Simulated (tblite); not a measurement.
# GeSi3NH11 (SMILES [SiH3]N([SiH3])[SiH2][GeH3]): GFN1-xTB (GBSA thf)

Aim: the vertical singlet–triplet gap of GeSi3NH11 at GFN1-xTB (GBSA thf), from 2 runs. Input form: a Python script.

The calculation is run with tblite 0.8.0.

6 further runs of the same task are left out: 6 set aside as unsound or not needed.

## (1) The system as given

The species is GeSi3NH11 (16 atoms), meant as a singlet with charge 0. As SMILES, `[SiH3]N([SiH3])[SiH2][GeH3]`. The shape comes from GFN2-xTB, which is rough for such elements, and wasn't checked as a minimum. This is one conformer, not always the lowest.

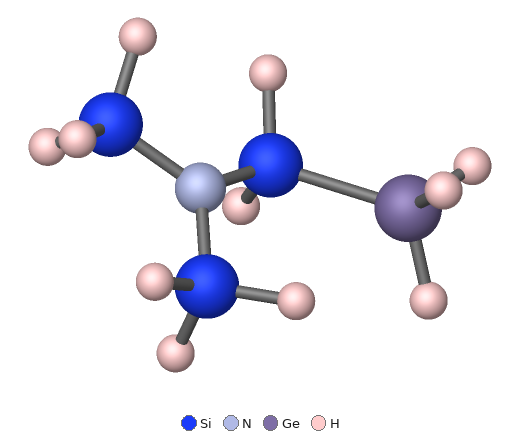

Viewed from a chosen angle; silicon blue, nitrogen light blue, germanium purple, hydrogen pink.

## (2) The polarisability at GFN1-xTB (GBSA thf)

Contents of script.py:

```python
import json
import numpy as np
from tblite.interface import Calculator
from tblite.library import ffi

symbols = ["Si", "N", "Si", "Si", "Ge", "H", "H", "H", "H", "H", "H", "H", "H", "H", "H", "H"]
numbers = np.array([14, 7, 14, 14, 32, 1, 1, 1, 1, 1, 1, 1, 1, 1, 1, 1])
positions = np.array([  # bohr
    [0.391154, 0.903705, -3.324935],
    [1.416388, -0.064610, -0.344327],
    [4.632853, -0.415702, 0.297027],
    [-0.749295, -1.425515, 1.725339],
    [-4.590334, 0.697611, 1.751285],
    [-1.920132, 2.387745, -2.970933],
    [2.399177, 2.443643, -4.424170],
    [-0.112987, -1.311073, -4.917521],
    [4.979353, 0.022715, 3.000375],
    [5.978130, 1.476840, -1.190905],
    [5.454033, -2.973446, -0.376169],
    [-1.137974, -4.091616, 1.031431],
    [0.388301, -1.378045, 4.249597],
    [-6.397082, 0.136098, -0.369536],
    [-6.152060, 0.054235, 4.042200],
    [-4.579543, 3.537454, 1.821242],
])

def dipole(field):
    calc = Calculator("GFN1-xTB", numbers, positions, charge=0, uhf=0)
    calc.set("verbosity", 0)
    calc.set("accuracy", 0.01)
    calc.add("spin-polarization", 1.0)
    calc.add("gbsa-solvation", "thf")
    calc.add("electric-field", ffi.new("double[3]", list(field)))
    return calc.singlepoint()

F = 0.0005  # field step, atomic units
wfn = dipole([0.0, 0.0, 0.0])
alpha = np.array([(dipole(F * v).get('dipole') - dipole(-F * v).get('dipole')) / (2 * F) for v in np.eye(3)])
print(f"E = {wfn.get('energy'):.8f} Eh")
print("polarizability tensor (bohr^3)")
for row in alpha:
    print("".join(f"{v:12.4f}" for v in row))
w = np.linalg.eigvalsh((alpha + alpha.T) / 2)
print("principal values", np.round(w, 3), " isotropic %.3f" % w.mean())
out = {k: np.asarray(wfn.get(k)).tolist() for k in ("energy", "gradient", "charges", "dipole", "orbital-energies", "orbital-occupations")}
out.update(symbols=symbols, positions=(positions * 0.529177210903).tolist(), alpha=alpha.tolist())
json.dump(out, open("results.json", "w"))
```

Launch:

```sh
python script.py
```

Log:

```text
E = -16.45690281 Eh
polarizability tensor (bohr^3)
    150.1767     -4.7796     -6.5325
     -4.7798    118.5249     -3.3042
     -6.5323     -3.3042    129.8060
principal values [116.379 129.633 152.495]  isotropic 132.836
```

It took 0.48 s on 1 thread of Arm Neoverse N1, shared host.

## (3) The triplet at the same level

Contents of job.py:

```python
import json
import numpy as np
from tblite.interface import Calculator
from tblite.library import ffi

symbols = ["Si", "N", "Si", "Si", "Ge", "H", "H", "H", "H", "H", "H", "H", "H", "H", "H", "H"]
numbers = np.array([14, 7, 14, 14, 32, 1, 1, 1, 1, 1, 1, 1, 1, 1, 1, 1])
positions = np.array([  # bohr
    [0.391154, 0.903705, -3.324935],
    [1.416388, -0.064610, -0.344327],
    [4.632853, -0.415702, 0.297027],
    [-0.749295, -1.425515, 1.725339],
    [-4.590334, 0.697611, 1.751285],
    [-1.920132, 2.387745, -2.970933],
    [2.399177, 2.443643, -4.424170],
    [-0.112987, -1.311073, -4.917521],
    [4.979353, 0.022715, 3.000375],
    [5.978130, 1.476840, -1.190905],
    [5.454033, -2.973446, -0.376169],
    [-1.137974, -4.091616, 1.031431],
    [0.388301, -1.378045, 4.249597],
    [-6.397082, 0.136098, -0.369536],
    [-6.152060, 0.054235, 4.042200],
    [-4.579543, 3.537454, 1.821242],
])

def dipole(field):
    xtb = Calculator("GFN1-xTB", numbers, positions, charge=0, uhf=2)
    xtb.set("verbosity", 0)
    xtb.set("accuracy", 0.01)
    xtb.add("spin-polarization", 1.0)
    xtb.add("gbsa-solvation", "thf")
    xtb.add("electric-field", ffi.new("double[3]", list(field)))
    return xtb.singlepoint()

F = 0.0005  # field step, atomic units
res = dipole([0.0, 0.0, 0.0])
alpha = np.array([(dipole(F * v).get('dipole') - dipole(-F * v).get('dipole')) / (2 * F) for v in np.eye(3)])
print(f"E = {res.get('energy'):.8f} Eh")
print("polarizability tensor (bohr^3)")
for row in alpha:
    print("".join(f"{v:12.4f}" for v in row))
w = np.linalg.eigvalsh((alpha + alpha.T) / 2)
print("principal values", np.round(w, 3), " isotropic %.3f" % w.mean())
out = {k: np.asarray(res.get(k)).tolist() for k in ("energy", "gradient", "charges", "dipole", "orbital-energies", "orbital-occupations")}
out.update(symbols=symbols, positions=(positions * 0.529177210903).tolist(), alpha=alpha.tolist())
json.dump(out, open("results.json", "w"))
```

Launch:

```sh
python job.py
```

Log:

```text
E = -16.29809279 Eh
polarizability tensor (bohr^3)
    343.3565    -31.2826    -78.3709
    -31.2780    144.7840     -0.5362
    -78.3298     -0.5695    212.7222
principal values [136.72  180.777 383.366]  isotropic 233.621
```

It took 0.54 s on 1 thread of Arm Neoverse N1, shared host.

## (4) What came out

Level: GFN1-xTB (GBSA thf).

| quantity | value |
| --- | --- |
| singlet: total energy | -16.45690 Eh |
| singlet: dipole moment | 2.59 D |
| singlet: HOMO energy | -11.47 eV |
| singlet: LUMO energy | -7.12 eV |
| singlet: HOMO–LUMO gap | 4.36 eV |
| singlet: largest force on an atom | 0.673 eV/Å |
| singlet: mean static polarisability | 132.8 bohr³ |
| triplet: total energy | -16.29809 Eh |
| triplet: dipole moment | 1.61 D |
| triplet: HOMO energy (as the program lists it) | -6.68 eV |
| triplet: LUMO energy (as the program lists it) | -6.34 eV |
| triplet: largest force on an atom | 1.952 eV/Å |
| triplet: mean static polarisability | 233.6 bohr³ |
| vertical energy of the triplet above the singlet | 4.321 eV |

In words: At this shape the triplet lies 4.32 eV (100 kcal/mol) above the singlet. The largest force (singlet) is 0.67 eV/Å: the shape isn't a stationary point for this species at this level.
